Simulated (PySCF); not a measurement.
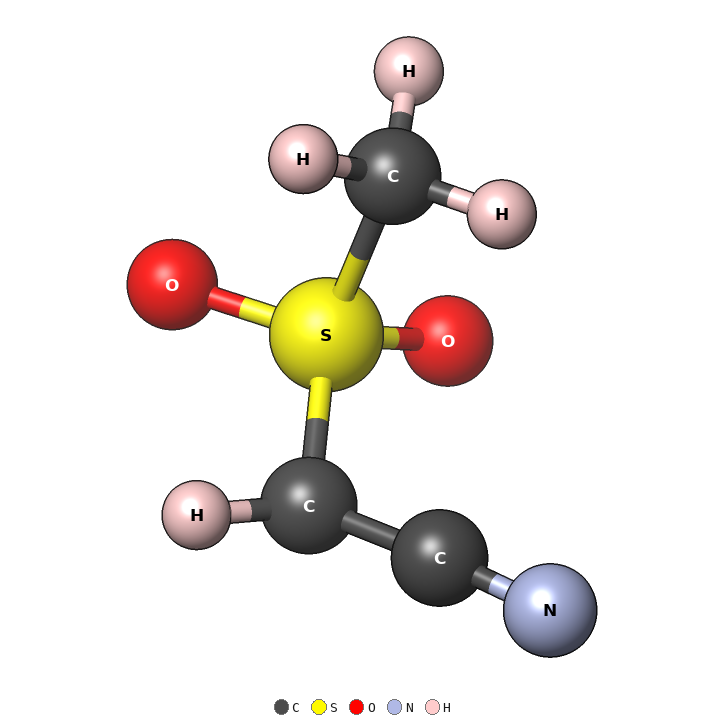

State: charge −1, singlet. The computed structure is the end point of a GFN2-xTB optimisation. No frequency run is at hand to confirm it as a minimum. Level of theory: B3LYP/def2-SVPD, gas phase (PySCF 2.14.0).

Computed properties:

The species is C3H4NO2S(-) (`CS(=O)(=O)[CH-]C#N`).
- HOMO energy (Kohn–Sham orbital): −1.50 eV
- mean static polarisability: 80.1 bohr³

The TDDFT B3LYP/def2-SVPD run behind this (11 atoms in its input) took 40 s on one thread (processor not recorded).
